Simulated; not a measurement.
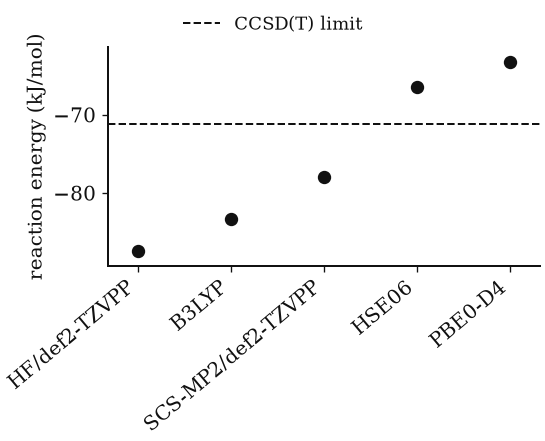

Electronic reaction energy of CH₅AlO₂S (C[O][Al]([OH])[SH]) + HF (F) → CH₄AlFO₂ (C[O][Al]([OH])[F]) + H₂S (S) (SMILES in brackets) at several levels (functionals in def2-TZVPP unless a basis is named), isolated molecules at PBE0-D4 triple-zeta geometries, minima by their frequencies, no zero-point or thermal terms. The line is frozen-core CCSD(T) at the basis limit (MP2 extrapolated from triple and quadruple zeta, plus CCSD(T) less MP2 in a smaller set). No dispersion term is added to B3LYP and HSE06. The distance of SCS-MP2/def2-TZVPP to the limit includes basis error.

**What range do the values span, the line included?**

From −87.4 kJ/mol (HF/def2-TZVPP) to −63.3 kJ/mol (PBE0-D4).

**Give the values.**

```csv
level,kJ/mol,less CCSD(T) limit
HF/def2-TZVPP,−87.4,−16.2
B3LYP,−83.3,−12.1
SCS-MP2/def2-TZVPP,−77.9,−6.7
HSE06,−66.4,4.8
PBE0-D4,−63.3,7.9
CCSD(T) limit,−71.2,0.0
```

Known limits of this run: one conformer of each flexible molecule.
